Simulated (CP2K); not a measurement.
**AM1 run of C4H6 (2-butyne)**

Aim: the vertical singlet–triplet gap of C4H6 (2-butyne) at AM1, from 2 runs. 

Program for the calculation: CP2K 2026.2.

6 further runs of the same task are left out: 5 that didn't finish, 1 set aside as unsound or not needed.

## 1. The system as given

C4H6: 10 atoms, total charge 0, spin state singlet. As SMILES, `CC#CC`. Geometry: relaxed at PBE0-D4/def2-TZVP.

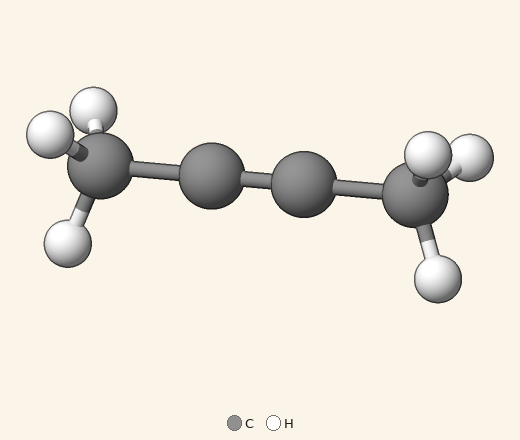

The structure, seen from a chosen angle (carbon grey, hydrogen white).

## 2. The energy at AM1

gas.inp

```
&GLOBAL
    PROJECT_NAME gas
    RUN_TYPE ENERGY
    PRINT_LEVEL MEDIUM
&END GLOBAL
&FORCE_EVAL
    METHOD Quickstep
    &DFT
        CHARGE 0
        MULTIPLICITY 1
        # Quickstep
        &QS
            METHOD AM1
            EPS_DEFAULT 1.0E-10
            &SE
                &COULOMB
                    CUTOFF [angstrom] 50
                    RC_RANGE [angstrom] 0
                &END COULOMB
                &EXCHANGE
                    CUTOFF [angstrom] 50
                    RC_RANGE [angstrom] 0
                &END EXCHANGE
            &END SE
        &END QS
        # isolated system
        &POISSON
            PERIODIC NONE
            POISSON_SOLVER ANALYTIC
        &END POISSON
        &SCF
            SCF_GUESS ATOMIC
            EPS_SCF 1.0E-07
            MAX_SCF 80
            ADDED_MOS 8
            &DIAGONALIZATION
                ALGORITHM STANDARD
            &END DIAGONALIZATION
            &MIXING
                METHOD DIRECT_P_MIXING
                ALPHA 0.4
            &END MIXING
        &END SCF
        # extra output
        &PRINT
            &MOMENTS
                PERIODIC F
                REFERENCE COM
                MAX_MOMENT 1
            &END MOMENTS
            &MO ON
                ENERGIES T
                OCCUPATION_NUMBERS T
                NDIGITS 6
                &EACH
                    QS_SCF 0
                &END EACH
                ADD_LAST NUMERIC
            &END MO
            &HIRSHFELD OFF
            &END HIRSHFELD
        &END PRINT
    &END DFT
    # structure
    &SUBSYS
        # vacuum box
        &CELL
            ABC [angstrom] 13.8 14.1 14.4
            PERIODIC NONE
        &END CELL
        &COORD
            C     -0.988400     1.211300    -1.318100
            C     -0.283900     0.351000    -0.385600
            C      0.299800    -0.361500     0.386500
            C      1.005100    -1.221500     1.318700
            H     -1.555600     0.623200    -2.044200
            H     -1.691300     1.865400    -0.795800
            H     -0.291300     1.844700    -1.872600
            H      2.083000    -1.195200     1.139600
            H      0.830200    -0.909200     2.351500
            H      0.675500    -2.259300     1.223000
        &END COORD
        &TOPOLOGY
            &CENTER_COORDINATES
            &END CENTER_COORDINATES
        &END TOPOLOGY
    &END SUBSYS
&END FORCE_EVAL
```

Run with:

```sh
$ OMP_NUM_THREADS=1 cp2k.psmp -i gas.inp -o gas.out
```

The program printed:

```text
CP2K| version string:                                       CP2K version 2026.2
[...]
 GLOBAL| Method name                                                        CP2K
[...]
 GLOBAL| Run type                                                         ENERGY
[...]
                             - Atoms:                                         10
[...]
                             - Spherical basis functions:                     22
[...]
 Number of electrons:                                                         22
[...]
     1 P_Mix/Diag. 0.40E+00    0.0     0.80595556       -14.7932183655 -1.48E+01
[...]
    14 DIIS/Diag.  0.28E-07    0.0     0.00000002       -21.8045738149 -1.49E-13
  *** SCF run converged in    14 steps ***
  Core-core repulsion energy [eV]:                           1247.42256963439877
  Core Hamiltonian energy [eV]:                              -899.96245030087357
  Two-electron integral energy [eV]:                        -1881.58549447680502
  Electronic energy [eV]:                                   -1840.75519753927620
  Total energy [eV]:                                         -593.33262790487731
  Atomic reference energy [eV]:                               594.83984102578768
  Heat of formation [kcal/mol]:                                34.75716302142324
[...]
 SE_DIPOLE| Moment [Debye]         -0.00074457      -0.00026147       0.00028197
 SE_DIPOLE| Derivative [a.u.]       0.00000000       0.00000000       0.00000000
 ENERGY| Total FORCE_EVAL ( QS ) energy [hartree]            -21.804573814863886
[...]
```

It took 0.22 s on 1 thread of Arm Neoverse V2, shared host.

## 3. The triplet

job.inp

```
&FORCE_EVAL
 METHOD QUICKSTEP
 &DFT
  CHARGE 0
  MULTIPLICITY 3
  UKS T
  &QS
   METHOD AM1
   EPS_DEFAULT 1.0E-10
   &SE
    &COULOMB
     CUTOFF [angstrom] 50
     RC_RANGE [angstrom] 0
    &END COULOMB
    &EXCHANGE
     CUTOFF [angstrom] 50
     RC_RANGE [angstrom] 0
    &END EXCHANGE
   &END SE
  &END QS
  &POISSON
   PERIODIC NONE
   POISSON_SOLVER ANALYTIC
  &END POISSON
  &SCF
   SCF_GUESS ATOMIC
   EPS_SCF 1.0E-07
   MAX_SCF 40
   &OT ON
    MINIMIZER CG
    PRECONDITIONER FULL_SINGLE_INVERSE
   &END OT
   &OUTER_SCF
    EPS_SCF 1.0E-07
    MAX_SCF 10
   &END OUTER_SCF
  &END SCF
  &PRINT
   &MOMENTS
    PERIODIC F
    REFERENCE COM
    MAX_MOMENT 1
   &END MOMENTS
   &MO_CUBES
    NLUMO 3
    NHOMO -1
    WRITE_CUBE F
   &END MO_CUBES
   &HIRSHFELD OFF
   &END HIRSHFELD
  &END PRINT
 &END DFT
 &SUBSYS
  &CELL
   ABC [angstrom] 13.8 14.1 14.4
   PERIODIC NONE
  &END CELL
  &COORD
   C     -0.988400     1.211300    -1.318100
   C     -0.283900     0.351000    -0.385600
   C      0.299800    -0.361500     0.386500
   C      1.005100    -1.221500     1.318700
   H     -1.555600     0.623200    -2.044200
   H     -1.691300     1.865400    -0.795800
   H     -0.291300     1.844700    -1.872600
   H      2.083000    -1.195200     1.139600
   H      0.830200    -0.909200     2.351500
   H      0.675500    -2.259300     1.223000
  &END COORD
  &TOPOLOGY
   &CENTER_COORDINATES
   &END CENTER_COORDINATES
  &END TOPOLOGY
 &END SUBSYS
&END FORCE_EVAL

&GLOBAL
 PROJECT job
 RUN_TYPE ENERGY
 PRINT_LEVEL MEDIUM
&END GLOBAL
```

Run with:

```sh
$ OMP_NUM_THREADS=1 cp2k.psmp -i job.inp > job.out 2>&1
```

The program printed:

```text
CP2K| version string:                                       CP2K version 2026.2
[...]
 GLOBAL| Method name                                                        CP2K
[...]
 GLOBAL| Run type                                                         ENERGY
[...]
                             - Atoms:                                         10
[...]
                             - Spherical basis functions:                     22
[...]
 Number of electrons:                                                         12
[...]
     1 OT CG       0.80E-01    0.0     0.18231227       -16.7531547142 -1.68E+01
[...]
    32 OT CG       0.56E+00    0.0     0.00000009       -21.6722664770 -2.74E-12
  *** SCF run converged in    32 steps ***
  Core-core repulsion energy [eV]:                           1247.42256963439877
  Core Hamiltonian energy [eV]:                              -896.43187998630287
  Two-electron integral energy [eV]:                        -1881.44610359010471
  Electronic energy [eV]:                                   -1837.15493178135512
  Total energy [eV]:                                         -589.73236214695646
  Atomic reference energy [eV]:                               594.83984102578768
  Heat of formation [kcal/mol]:                               117.78127031748993
[...]
 SE_DIPOLE| Moment [Debye]         -0.04713468      -0.01856358       0.01850274
 SE_DIPOLE| Derivative [a.u.]       0.00000000       0.00000000       0.00000000
 *** WARNING in qs_scf_post_se.F:140 :: Printing of MO cube files not ***
 *** implemented for Semi-Empirical method.                           ***
 ENERGY| Total FORCE_EVAL ( QS ) energy [hartree]            -21.672266476990167
[...]
```

Run time: 1.8 s. Hardware: 1 thread of Arm Neoverse V2, shared host.

## 4. What came out

At AM1:

```
                                        quantity           value
                           singlet: total energy    -21.80457 Eh
                          singlet: dipole moment          0.00 D
                            singlet: HOMO energy       -10.25 eV
                            singlet: LUMO energy         1.88 eV
                          singlet: HOMO–LUMO gap        12.13 eV
                      singlet: heat of formation   34.8 kcal/mol
                           triplet: total energy    -21.67227 Eh
                          triplet: dipole moment          0.05 D
                      triplet: heat of formation  117.8 kcal/mol
vertical energy of the triplet above the singlet        3.600 eV
```

In words: At this shape the triplet lies 3.60 eV (83 kcal/mol) above the singlet.
